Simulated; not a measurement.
# 4 H2O + 1 HF in a periodic box: molecular dynamics

Purpose: to see how the packed molecules move, order and perhaps react. The start is relaxed first. Runs: 300 steps of 0.5 fs under a Langevin thermostat at 400 K; 200 steps of 0.75 fs under a Nosé-Hoover thermostat at 400 K. The molecules were packed at random to 0.902 g/cm³.

All numbers below are computed with an electronic-structure code (DFT LDA, plane waves, PAW, scalar-relativistic, no spin polarisation).

## 1. The structure to begin with

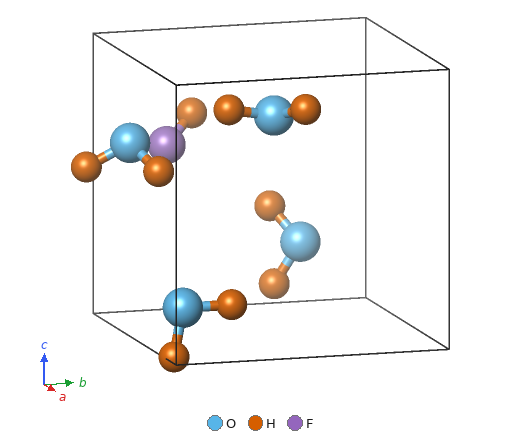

The starting structure, seen slightly off an axis (oxygen blue, hydrogen orange, fluorine purple). Each atom of the cell is drawn once.

Structure file:

```xyz
14
Lattice="5.5331 0.0000 0.0000 0.0000 5.5331 0.0000 0.0000 0.0000 5.5331" Properties=species:S:1:pos:R:3 pbc="T T T"
O     2.0001    5.5286    3.6427
H     2.7954    5.8660    3.2046
H     1.8107    4.6999    3.1785
O     0.4470    3.9245    1.1815
H     0.3310    3.4288    0.3576
H    -0.1519    3.4870    1.8045
O     3.0588    2.5918    4.2342
H     3.1627    1.6465    4.4182
H     3.9110    2.9751    4.4888
O     4.4018    0.3325    0.8088
H     4.4899    1.2968    0.8332
H     4.5537    0.1068   -0.1207
F     5.5719    1.3377    3.1640
H     5.1316    1.9794    3.6802
```

## 2. Relaxing the start

The input, input.yaml:

```yaml
accuracy: low
crystal:
  lattice:
    - [5.533133, 0.0, 0.0]
    - [0.0, 5.533133, 0.0]
    - [0.0, 0.0, 5.533133]
  atoms:
    - { symbol: O, position: [0.3614827, 0.9991822, 0.6583352] }
    - { symbol: H, position: [0.5052103, 1.060151, 0.5791704] }
    - { symbol: H, position: [0.327238, 0.849407, 0.574451] }
    - { symbol: O, position: [0.0807895, 0.7092686, 0.2135366] }
    - { symbol: H, position: [0.0598143, 0.6196776, 0.0646227] }
    - { symbol: H, position: [-0.027445, 0.6302079, 0.3261269] }
    - { symbol: O, position: [0.552818, 0.4684105, 0.7652367] }
    - { symbol: H, position: [0.5715952, 0.2975796, 0.7984945] }
    - { symbol: H, position: [0.7068408, 0.5376942, 0.8112651] }
    - { symbol: O, position: [0.7955371, 0.0600969, 0.1461773] }
    - { symbol: H, position: [0.8114636, 0.2343632, 0.1505905] }
    - { symbol: H, position: [0.8229946, 0.0193043, -0.0218225] }
    - { symbol: F, position: [1.0070101, 0.2417551, 0.571824] }
    - { symbol: H, position: [0.9274341, 0.3577342, 0.6651179] }
basis:
  ecutwfc: 420.0
kpoints:
  mp_grid: { grid: [1, 1, 1] }
hamiltonian:
  xc: lda
scf:
  occupations: { method: fermi_dirac, width: 0.02 }
  lower_state_search: "off"
relax:
  f_tol: 0.3
  max_steps: 15
  adjacent_minimum: "off"
```

The run is started by

```sh
$ dft run input.yaml --threads 1 --pin off --max-ram 3072MiB --backend cpu --events-out ev --progress --plain --runs-dir out
```

The program printed, shortened:

```text
Warning: RAYON_NUM_THREADS=1 ignored (pool sized by the plan → 1); use --threads N
[...]
Pseudopotentials: kind: paw
Pseudopotential: O, paw, valence charge 6, recommended cutoff 420 eV (normal), O.paw
Pseudopotential: H, paw, valence charge 1, recommended cutoff 420 eV (normal), H.paw
Pseudopotential: F, paw, valence charge 7, recommended cutoff 420 eV (normal), F.paw
Functional definition: SPW92
[...]
Crystal: 14 atoms, lattice volume = 169.400 Å³
Basis set: ecut = 420 eV, 3287 PW (Γ)
Bands: 34, of which v1, the nominal top of the filled ones, is band 20 counted from 1 (19 counted from 0)
Symmetry: 1 space group operations
Space group: P1 (ITA 1), of the structure as read, at distance tolerance 5.5e-5 Å
k-points: 1
[...]
SCF iter   1: F=—  HF=-3153.659996 eV  |F-HF|=—  |Δ(HF+E_count)|=         —  Δρ=8.15e-3  dr2=8.61e-2  ethr=1.77e-3  ⟨swp⟩=6.0  Hψ=170  notcnv=0  defer=4
[...]
relax step   1: F+E_penalty+E_count = -3153.62573518 eV  Δ(F+E_penalty+E_count) = +0.000e0 eV  max|allowed force component| = 6.190e-1 eV/Å  Δτ_max = 0.0000 Å  (6 SCF iters, dr2 threshold 1.00e-4 eV, accepted)
[...]
relax step   3: F+E_penalty+E_count = -3154.67896892 eV  Δ(F+E_penalty+E_count) = -5.441e-1 eV  max|allowed force component| = 3.291e0 eV/Å  Δτ_max = 0.1975 Å  (6 SCF iters, dr2 threshold 1.00e-4 eV, accepted)
[...]
relax step   4: F+E_penalty+E_count = -3155.17787084 eV  Δ(F+E_penalty+E_count) = -4.989e-1 eV  max|allowed force component| = 2.696e0 eV/Å  Δτ_max = 0.2000 Å  (7 SCF iters, dr2 threshold 1.00e-4 eV, accepted)
```

## 3. The output, continued: start relaxed

Output, continued:

```text
preconditioner: auto → Resta (q_TF=auto, 2.145 Å⁻¹)  ε∞=2.2  [insulator: Δε(μ)=3.765 eV  Ē_g=16.061 eV  σ=0.020 eV  W_gap=1.00  n_scr=26 (ndim 8)  ℏωp=17.6 eV  f_vac=0.330  D(μ)=0.00/eV (n_scr^D=0)  ε∞_Penn≈2.2]
relax step   5: F+E_penalty+E_count = -3155.67448772 eV  Δ(F+E_penalty+E_count) = -4.966e-1 eV  max|allowed force component| = 3.458e0 eV/Å  Δτ_max = 0.1909 Å  (7 SCF iters, dr2 threshold 1.00e-4 eV, accepted)
preconditioner: auto → Resta (q_TF=auto, 2.145 Å⁻¹)  ε∞=2.1  [insulator: Δε(μ)=3.871 eV  Ē_g=16.433 eV  σ=0.020 eV  W_gap=1.00  n_scr=26 (ndim 8)  ℏωp=17.6 eV  f_vac=0.339  D(μ)=0.00/eV (n_scr^D=0)  ε∞_Penn≈2.1]
relax step   6: F+E_penalty+E_count = -3156.12947714 eV  Δ(F+E_penalty+E_count) = -4.550e-1 eV  max|allowed force component| = 1.770e0 eV/Å  Δτ_max = 0.1990 Å  (6 SCF iters, dr2 threshold 1.00e-4 eV, accepted)
preconditioner: auto → Resta (q_TF=auto, 2.145 Å⁻¹)  ε∞=2.1  [insulator: Δε(μ)=4.107 eV  Ē_g=16.634 eV  σ=0.020 eV  W_gap=1.00  n_scr=26 (ndim 8)  ℏωp=17.6 eV  f_vac=0.355  D(μ)=0.00/eV (n_scr^D=0)  ε∞_Penn≈2.1  vacuum switching on, ρ_ref=2.0e-2 e/Å³]
relax step   7: F+E_penalty+E_count = -3156.46396226 eV  Δ(F+E_penalty+E_count) = -3.345e-1 eV  max|allowed force component| = 1.171e0 eV/Å  Δτ_max = 0.1968 Å  (6 SCF iters, dr2 threshold 1.00e-4 eV, accepted)
preconditioner: auto → Resta (q_TF=auto, 2.145 Å⁻¹)  ε∞=2.1  [insulator: Δε(μ)=4.065 eV  Ē_g=16.753 eV  σ=0.020 eV  W_gap=1.00  n_scr=26 (ndim 8)  ℏωp=17.6 eV  f_vac=0.366  D(μ)=0.00/eV (n_scr^D=0)  ε∞_Penn≈2.1  vacuum switching on, ρ_ref=2.0e-2 e/Å³]
relax step   8: F+E_penalty+E_count = -3156.75703137 eV  Δ(F+E_penalty+E_count) = -2.931e-1 eV  max|allowed force component| = 9.478e-1 eV/Å  Δτ_max = 0.1983 Å  (6 SCF iters, dr2 threshold 1.00e-4 eV, accepted)
preconditioner: auto → Resta (q_TF=auto, 2.145 Å⁻¹)  ε∞=2.0  [insulator: Δε(μ)=4.037 eV  Ē_g=17.619 eV  σ=0.020 eV  W_gap=1.00  n_scr=26 (ndim 8)  ℏωp=18.0 eV  f_vac=0.372  D(μ)=0.00/eV (n_scr^D=0)  ε∞_Penn≈2.0]
relax step   9: F+E_penalty+E_count = -3156.94196607 eV  Δ(F+E_penalty+E_count) = -1.849e-1 eV  max|allowed force component| = 1.290e0 eV/Å  Δτ_max = 0.1970 Å  (6 SCF iters, dr2 threshold 1.00e-4 eV, accepted)
preconditioner: auto → Resta (q_TF=auto, 2.145 Å⁻¹)  ε∞=2.0  [insulator: Δε(μ)=4.209 eV  Ē_g=17.734 eV  σ=0.020 eV  W_gap=1.00  n_scr=26 (ndim 8)  ℏωp=18.0 eV  f_vac=0.382  D(μ)=0.00/eV (n_scr^D=0)  ε∞_Penn≈2.0  vacuum switching on, ρ_ref=2.3e-2 e/Å³]
relax step  10: F+E_penalty+E_count = -3157.08809861 eV  Δ(F+E_penalty+E_count) = -1.461e-1 eV  max|allowed force component| = 1.019e0 eV/Å  Δτ_max = 0.2000 Å  (6 SCF iters, dr2 threshold 1.00e-4 eV, accepted)
preconditioner: auto → Resta (q_TF=auto, 2.145 Å⁻¹)  ε∞=2.0  [insulator: Δε(μ)=4.186 eV  Ē_g=17.782 eV  σ=0.020 eV  W_gap=1.00  n_scr=26 (ndim 8)  ℏωp=18.0 eV  f_vac=0.389  D(μ)=0.00/eV (n_scr^D=0)  ε∞_Penn≈2.0]
relax step  11: F+E_penalty+E_count = -3157.21000220 eV  Δ(F+E_penalty+E_count) = -1.219e-1 eV  max|allowed force component| = 5.722e-1 eV/Å  Δτ_max = 0.1948 Å  (6 SCF iters, dr2 threshold 1.00e-4 eV, accepted)
preconditioner: auto → Resta (q_TF=auto, 2.145 Å⁻¹)  ε∞=2.0  [insulator: Δε(μ)=4.288 eV  Ē_g=17.840 eV  σ=0.020 eV  W_gap=1.00  n_scr=26 (ndim 8)  ℏωp=18.0 eV  f_vac=0.398  D(μ)=0.00/eV (n_scr^D=0)  ε∞_Penn≈2.0  vacuum switching on, ρ_ref=2.3e-2 e/Å³]
relax step  12: F+E_penalty+E_count = -3157.29564199 eV  Δ(F+E_penalty+E_count) = -8.564e-2 eV  max|allowed force component| = 3.058e-1 eV/Å  Δτ_max = 0.2000 Å  (6 SCF iters, dr2 threshold 1.00e-4 eV, accepted)
preconditioner: auto → Resta (q_TF=auto, 2.145 Å⁻¹)  ε∞=2.0  [insulator: Δε(μ)=4.485 eV  Ē_g=17.820 eV  σ=0.020 eV  W_gap=1.00  n_scr=26 (ndim 8)  ℏωp=18.0 eV  f_vac=0.400  D(μ)=0.00/eV (n_scr^D=0)  ε∞_Penn≈2.0]
relax step  13: F+E_penalty+E_count = -3157.34806099 eV  Δ(F+E_penalty+E_count) = -5.242e-2 eV  max|allowed force component| = 3.084e-1 eV/Å  Δτ_max = 0.2000 Å  (9 SCF iters, accepted)
preconditioner: auto → Resta (q_TF=auto, 2.145 Å⁻¹)  ε∞=2.0  [insulator: Δε(μ)=4.584 eV  Ē_g=17.793 eV  σ=0.020 eV  W_gap=1.00  n_scr=26 (ndim 8)  ℏωp=18.0 eV  f_vac=0.398  D(μ)=0.00/eV (n_scr^D=0)  ε∞_Penn≈2.0]
[...]
SCF iter   7: F=—  HF=-3157.391462 eV  |F-HF|=—  |Δ(HF+E_count)|=   3.12e-6  Δρ=1.70e-5  dr2=6.93e-7  ethr=2.04e-8  ⟨swp⟩=2.0  Hψ=47  notcnv=0  defer=7
SCF iter   8: F=-3157.391463 eV  HF=-3157.391463 eV  |F-HF|=7.82e-8  |Δ(HF+E_count)|=   1.14e-6  Δρ=7.58e-6  dr2=9.72e-8  ethr=2.50e-10  ⟨swp⟩=5.0  Hψ=103  notcnv=0
SCF 14 converged in 8 iterations: F = -3157.391463 eV  dr2 = 9.72e-8
relax step  14: F+E_penalty+E_count = -3157.39146303 eV  Δ(F+E_penalty+E_count) = -4.340e-2 eV  max|allowed force component| = 2.774e-1 eV/Å  Δτ_max = 0.2000 Å  (8 SCF iters, accepted)
SCF converged after 8 iterations
Free energy (F): -3157.391463 eV
Harris-Foulkes:  -3157.391463 eV  (|F-HF|=7.82e-8)
Internal energy: -3157.391463 eV  (E = F + TS)
E sigma→0 (E₀):  -3157.391463 eV
Fermi energy:    -1.281580 eV
--- Per-component energies (eV) ---
  E_band       = -430.256848
  E_kinetic    = 1021.791540
  E_local      = -3776.020753  (includes V_loc(G=0)·N_el)
  E_nonlocal   = 291.283767
  E_hartree    = 1412.652459
  E_xc         = -440.818812
  E_vxc        = -569.055370  (∫ρ·V_xc dr)
  E_paw        = -783.790175  (= ΣΔE_a)
  E_vpaw       = -223.564856  (= ΣTr[D̂ρ^β])
  E_aug_tail   = 0.002578  (compensation charges beyond the density's cutoff)
  E_ewald      = -882.993003
  E_core_change = 0.500938  (= ΣΔE_core)
  E_smearing   = -0.000000  (= −TS)
  E_closure    = -0.000000  (closes the sum)
  Σ components = -3157.391463   (vs F -3157.391463, Δ=0.00e0)
--- Forces (eV/Å), atoms counted from 1 ---
  atom   1  O     -0.10283004    -0.09603735     0.09469906
  atom   2  H      0.10339552     0.07482270     0.00611957
  atom   3  H     -0.02100640    -0.06256066    -0.01448327
  atom   4  O     -0.02393755    -0.04746272     0.11661977
  atom   5  H      0.03727308    -0.01266519    -0.05525732
  atom   6  H      0.03987561     0.03539330    -0.02628629
  atom   7  O     -0.03300584     0.27737242    -0.12564277
  atom   8  H      0.02265512    -0.08826660     0.05422664
  atom   9  H     -0.01302290    -0.17722164    -0.07018464
  atom  10  O      0.04593348     0.07148268    -0.02730153
  atom  11  H     -0.00011604    -0.00744619    -0.03250013
  atom  12  H     -0.04849195     0.00793450     0.00021154
  atom  13  F      0.01401741     0.03033925    -0.04243212
  atom  14  H     -0.02081327    -0.00571178     0.12234263
  max |Σ_I F_I| component: 1.31e-4 eV/Å
--- Relaxed structure (14 steps of the walk, 14 accepted, 0 SCFs on fresh bases) ---
  F+E_penalty+E_count = -3157.39146303 eV   max|allowed force component| = 2.774e-1 eV/Å
  atoms:
    - { symbol: O, position: [0.4656442425500279, 0.7904762068872845, 0.5320646359369545] }
    - { symbol: H, position: [0.5572156586793302, 0.9170427009265453, 0.45023901590584015] }
    - { symbol: H, position: [0.30774609258279184, 0.7986775859859736, 0.44915587534661644] }
    - { symbol: O, position: [0.045036737731401565, 0.7919723793523582, 0.2304075873654266] }
    - { symbol: H, position: [0.13157215076315956, 0.7303340865235415, 0.09094520042086857] }
    - { symbol: H, position: [-0.019613692475634478, 0.6433908919654255, 0.31990796019588913] }
    - { symbol: O, position: [0.6539508322113063, 0.3784134981296296, 0.7882467948684284] }
    - { symbol: H, position: [0.6910905231479029, 0.27639316382590107, 0.9581743912081683] }
    - { symbol: H, position: [0.5678015615785701, 0.534706913191206, 0.7845632491663836] }
    - { symbol: O, position: [0.7340588736637014, 0.144020668906334, 0.15845289589807057] }
    - { symbol: H, position: [0.8070312564443706, 0.2595972301501095, 0.2824840151562968] }
    - { symbol: H, position: [0.8528726591101223, 0.004787392808345006, 0.15632539861799782] }
    - { symbol: F, position: [0.9230330726343183, 0.42196994741888016, 0.4589027137002189] }
    - { symbol: H, position: [0.7853433313786314, 0.39304963392846626, 0.6432565662128394] }
```

Wall time 9.1 s (1 thread of Arm Neoverse V2, shared host); peak memory 0.28 GiB.

Step by step:

| step | energy from step 1 (eV/cell) | largest force component (eV/Å) |
| --- | --- | --- |
| 1 | 0.0000 | 0.6190 |
| 2 | -0.5091 | 2.6053 |
| 3 | -1.0532 | 3.2910 |
| 4 | -1.5521 | 2.6965 |
| 5 | -2.0488 | 3.4576 |
| 6 | -2.5037 | 1.7701 |
| 7 | -2.8382 | 1.1709 |
| 8 | -3.1313 | 0.9477 |
| 9 | -3.3162 | 1.2901 |
| 10 | -3.4624 | 1.0192 |
| 11 | -3.5843 | 0.5722 |
| 12 | -3.6699 | 0.3058 |
| 13 | -3.7223 | 0.3084 |
| 14 | -3.7657 | 0.2774 |

Step 1 is the start.

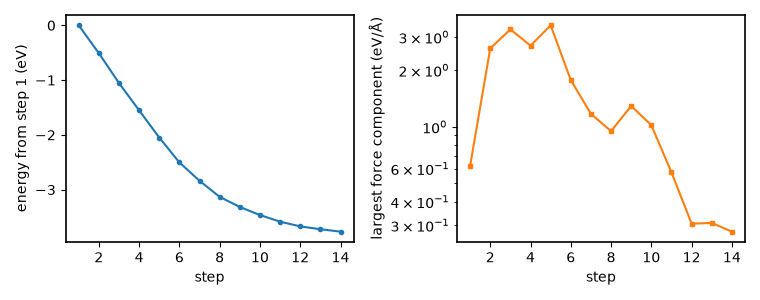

How energy and force went from step to step.

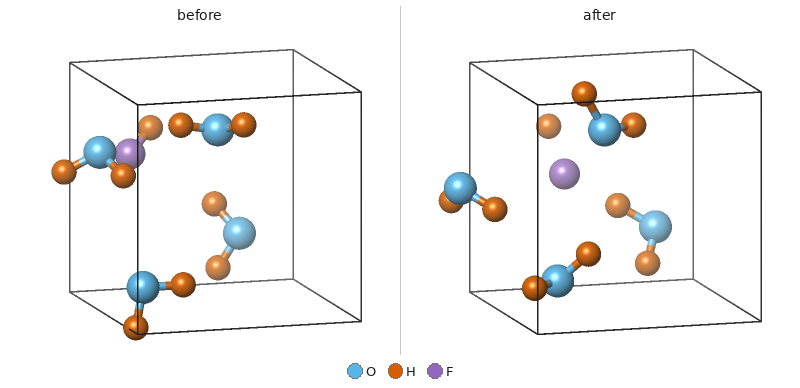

The structure before (left) and after (right), drawn at the same scale. Each atom of the cell is drawn once.

Largest move: O1, 1.47 Å.

## 4. Run 1

300 steps of 0.5 fs under a Langevin thermostat at 400 K, from the relaxed start.

The input, input.yaml:

```yaml
accuracy: low
crystal:
  lattice:
    - [5.533133, 0.0, 0.0]
    - [0.0, 5.533133, 0.0]
    - [0.0, 0.0, 5.533133]
  atoms:
    - { symbol: O, position: [0.46564424, 0.79047621, 0.53206464] }
    - { symbol: H, position: [0.55721566, 0.9170427, 0.45023902] }
    - { symbol: H, position: [0.30774609, 0.79867759, 0.44915588] }
    - { symbol: O, position: [0.04503674, 0.79197238, 0.23040759] }
    - { symbol: H, position: [0.13157215, 0.73033409, 0.0909452] }
    - { symbol: H, position: [-0.01961369, 0.64339089, 0.31990796] }
    - { symbol: O, position: [0.65395083, 0.3784135, 0.78824679] }
    - { symbol: H, position: [0.69109052, 0.27639316, 0.95817439] }
    - { symbol: H, position: [0.56780156, 0.53470691, 0.78456325] }
    - { symbol: O, position: [0.73405887, 0.14402067, 0.1584529] }
    - { symbol: H, position: [0.80703126, 0.25959723, 0.28248402] }
    - { symbol: H, position: [0.85287266, 0.00478739, 0.1563254] }
    - { symbol: F, position: [0.92303307, 0.42196995, 0.45890271] }
    - { symbol: H, position: [0.78534333, 0.39304963, 0.64325657] }
basis:
  ecutwfc: 420.0
kpoints:
  mp_grid: { grid: [1, 1, 1] }
hamiltonian:
  xc: lda
scf:
  occupations: { method: fermi_dirac, width: 0.02 }
  lower_state_search: "off"
md:
  timestep: 0.5
  n_steps: 300
  ensemble: nvt_langevin
  temperature: 400.0
  initial_velocities: maxwell_boltzmann
  seed: 408781
  friction: 0.02
```

The run is started by

```sh
$ dft run input.yaml --threads 1 --pin off --max-ram 3072MiB --backend cpu --events-out ev --progress --plain --runs-dir out
```

The program printed, shortened:

```text
Warning: md: disabling space-group detection — thermal motion breaks the input geometry's symmetry, so no spatial operation reduces the k-mesh or symmetrises the density; time reversal is kept, so that k and −k are solved as one point where they differ and the mesh holds both, and exact [...]
Warning: RAYON_NUM_THREADS=1 ignored (pool sized by the plan → 1); use --threads N
[...]
[... 3 set-up lines as earlier in the session ...]
[...]
md step     3: t =     1.50 fs  T =   280.4 K  F+E_penalty+E_count = -3157.26505438 eV  E_kin = 0.507371 eV  (7 SCF iters)
[...]
md step     6: t =     3.00 fs  T =   210.8 K  F+E_penalty+E_count = -3157.10751320 eV  E_kin = 0.381399 eV  (6 SCF iters)
[...]
md step     9: t =     4.50 fs  T =   199.4 K  F+E_penalty+E_count = -3157.10718686 eV  E_kin = 0.360869 eV  (6 SCF iters)
[...]
md step    12: t =     6.00 fs  T =   223.7 K  F+E_penalty+E_count = -3157.13331929 eV  E_kin = 0.404773 eV  (6 SCF iters)
md step    13: t =     6.50 fs  T =   229.9 K  F+E_penalty+E_count = -3157.12048037 eV  E_kin = 0.416056 eV  (6 SCF iters)
```

## 5. More of the same log: dynamics from the start

Output, continued, shortened:

```text
md step    14: t =     7.00 fs  T =   207.9 K  F+E_penalty+E_count = -3157.10965852 eV  E_kin = 0.376256 eV  (6 SCF iters)
[...]
md step    30: t =    15.00 fs  T =   211.8 K  F+E_penalty+E_count = -3157.06247775 eV  E_kin = 0.383241 eV  (8 SCF iters)
[...]
md step    46: t =    23.00 fs  T =   272.9 K  F+E_penalty+E_count = -3157.10892873 eV  E_kin = 0.493788 eV  (5 SCF iters)
[...]
  atom   3  H      0.41588230    -0.22933846     0.69163014
  atom   4  O     -0.26854874     1.01899252     1.21234852
  atom   5  H      0.29233756    -0.58090174    -0.91325056
  atom   6  H      0.27609790     0.09633032     0.02645776
  atom   7  O     -0.51863138    -0.11597153    -0.95453341
  atom   8  H      0.25796691    -0.22541013     1.14695777
[...]
--- MD trajectory: 300 steps, t = 0.0 → 150.0 fs ---
  final state: T = 363.8 K   F+E_penalty+E_count = -3156.83371727 eV   E_kin = 0.658435 eV
```

Wall time 1.8 min (1 thread of Arm Neoverse V2, shared host); peak memory 0.28 GiB.

(Continued in part 2 of 3.)
